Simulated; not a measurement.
A series of calculations on BH$_{2}$Cl$_{2}$F

**1. Relaxation**

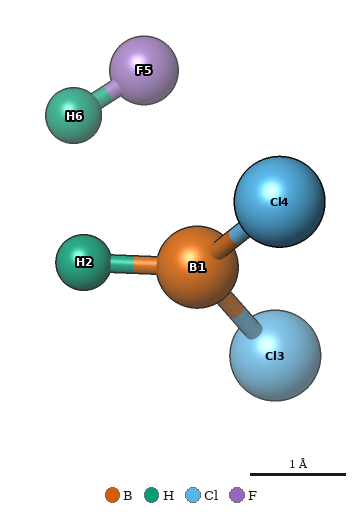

Starting structure of BH2Cl2F. Style: ball-and-stick. Shown from a free direction.

The run was meant to prepare an end point of a later path (reaction) calculation, from a guessed geometry; whether the relaxed structure still is that end point isn't judged here.

The calculation used RKS PBE0-D4/def2-SVP.

Input
```yaml
crystal:
  periodic: [false, false, false]
  atoms:
    - { symbol: B, position_ang: [-0.003696, 0.239124, -0.063164] }
    - { symbol: H, position_ang: [-0.000783, 0.400822, 1.122059] }
    - { symbol: Cl, position_ang: [1.508691, 0.244885, -0.922413] }
    - { symbol: Cl, position_ang: [-1.517494, 0.204456, -0.913379] }
    - { symbol: F, position_ang: [0.049243, -2.081997, 0.917042] }
    - { symbol: H, position_ang: [0.069939, -1.409889, 1.550254] }
basis:
  gaussian: { orbitals: def2-SVP }
hamiltonian:
  xc: pbe0
  dispersion: d4
relax:
  f_tol: 0.03
  max_steps: 50
```

Launched with:
```bash
dft run input.yaml --threads 1 --pin off --max-ram 2048MiB --backend cpu --events-out ev --progress --plain --runs-dir out
```

### Predict the outcome.

H6 moves most after the best rigid fit: 0.42 Å. Largest moves by element: H 0.42 Å, F 0.11 Å, B 0.09 Å, Cl 0.04 Å. Near-neighbour distances that change, for instance: B1–H2 1.196 → 1.202 Å. Over 8 accepted moves (12 points after the start) the energy falls by 0.54 kcal/mol. Largest force component: 0.31 eV/Å at the start, 0.0063 eV/Å at the end. The line search rejected the trial steps at points 1, 3, 8, 10 of the run, counted from 0.

The structure at the end:

```xyz
6

B    -0.0040    0.3207   -0.0916
H    -0.0051    0.6333    1.0687
Cl    1.5085    0.2341   -0.9535
Cl   -1.5180    0.1817   -0.9432
F     0.0405   -1.9962    0.8571
H     0.0840   -1.7762    1.7529
```

The end point in the same view:

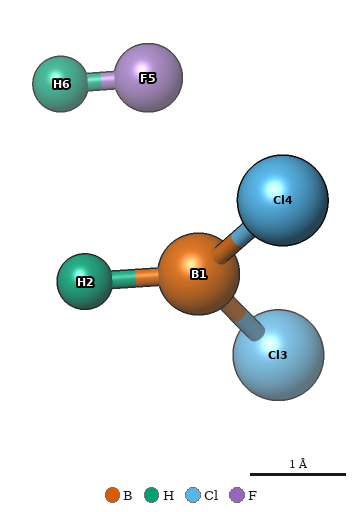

**2. Relaxation**

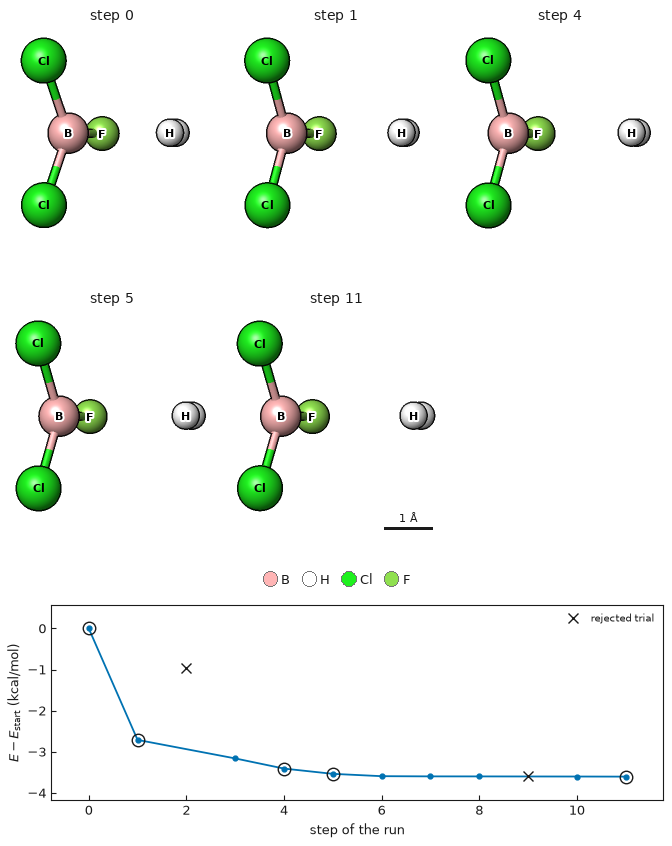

Frames of a relaxation of BH₂Cl₂F, marked on the history of the run. Style: ball-and-stick. Shown face on.

The run was meant to prepare an end point of a later path (reaction) calculation, from a guessed geometry; whether the relaxed structure still is that end point isn't judged here.

The calculation used RKS PBE0-D4/def2-SVP.

Input
```yaml
crystal:
  periodic: [false, false, false]
  atoms:
    - { symbol: B, position_ang: [0.018739, -0.572348, -0.437971] }
    - { symbol: H, position_ang: [0.01007, 0.145859, 1.848386] }
    - { symbol: Cl, position_ang: [1.527566, 0.205567, -0.835746] }
    - { symbol: Cl, position_ang: [-1.511257, 0.166796, -0.828481] }
    - { symbol: F, position_ang: [0.035387, -1.776979, 0.093612] }
    - { symbol: H, position_ang: [0.025395, -0.571495, 1.8506] }
basis:
  gaussian: { orbitals: def2-SVP }
hamiltonian:
  xc: pbe0
  dispersion: d4
relax:
  f_tol: 0.03
  max_steps: 50
output:
  orbitals: {}
```

Command:
```bash
dft run input.yaml --threads 1 --pin off --max-ram 2048MiB --backend cpu --events-out ev --progress --plain --runs-dir out
```

Question: What happens along the run?

Answer: H6 moves most after the best rigid fit: 0.48 Å. Largest moves by element: H 0.48 Å, F 0.31 Å, B 0.26 Å, Cl 0.18 Å. Among the contacts that change: H2–H6 0.718 → 0.761 Å, B1–F5 1.317 → 1.311 Å. After 9 accepted moves (11 points after the start) the energy has fallen by 3.60 kcal/mol. The largest force component goes from 1.8 to 0.0014 eV/Å. The line search rejected the trial steps at points 2, 9 of the run, counted from 0. From step 0 to 1: H2 moves most (0.20 Å), energy −2.71 kcal/mol. From step 1 to 4: H6 moves most (0.16 Å), energy −0.70 kcal/mol. From step 4 to 5: H6 moves most (0.06 Å), energy −0.13 kcal/mol. From step 5 to 11: H6 moves most (0.12 Å), energy −0.07 kcal/mol.

```csv
step,"E − E(0), kcal/mol","largest force component, eV/Å",note
0,0.00,1.7738,
1,-2.71,0.3028,
2,-0.96,1.1100,rejected
3,-3.16,0.1850,
4,-3.41,0.3280,
5,-3.54,0.1195,
6,-3.59,0.0969,
7,-3.60,0.1073,
8,-3.60,0.1065,
9,-3.60,0.1212,rejected
10,-3.60,0.0729,
11,-3.60,0.0014,
```

**3. Path**

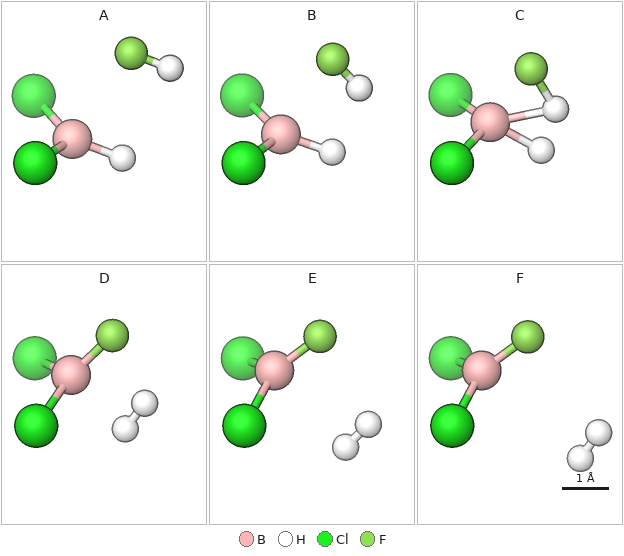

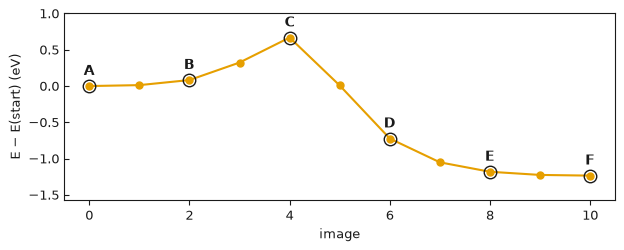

A search for the minimum-energy path of BH2Cl2F, made up at the start of BHCl$_{2}$ and HF by the nudged elastic band. Images are numbered from 0 (start) to 10 (end). Frames A to F are images 0, 2, 4, 6, 8, 10. A ball-and-stick model, seen from a free direction.

All numbers below come from an electronic-structure code, RKS PBE0-D4/def2-SVP. Run with 9 movable images; climbing image; force threshold 0.05 eV/Å; iteration limit 60; starting path through a guess of the saddle point.

Q: Read off the barrier and say what moves.

A: Forward barrier 0.67 eV, backward barrier 1.90 eV, with image 4 at the top; the reaction energy is −1.23 eV. Breaking: B–H (1.20 → 3.10 Å), F–H (0.92 → 2.87 Å). Forming: B–F (2.50 → 1.31 Å), H–H (2.51 → 0.76 Å). The band converged in 27 iterations. The largest component of the band force went from 4.9 to 0.05 eV/Å. The climbing image converged on the top of the path. Its vibrational analysis gives one imaginary mode (1155i cm⁻¹), as a transition state must have.

Limits of the set-up: the start holds two separate molecules, 2.5 Å apart at their closest, whose relative position is a soft coordinate.

Cost: 9.7 min on 1 thread of Arm Neoverse V2, with other jobs on the host, peak memory 0.14 GiB.
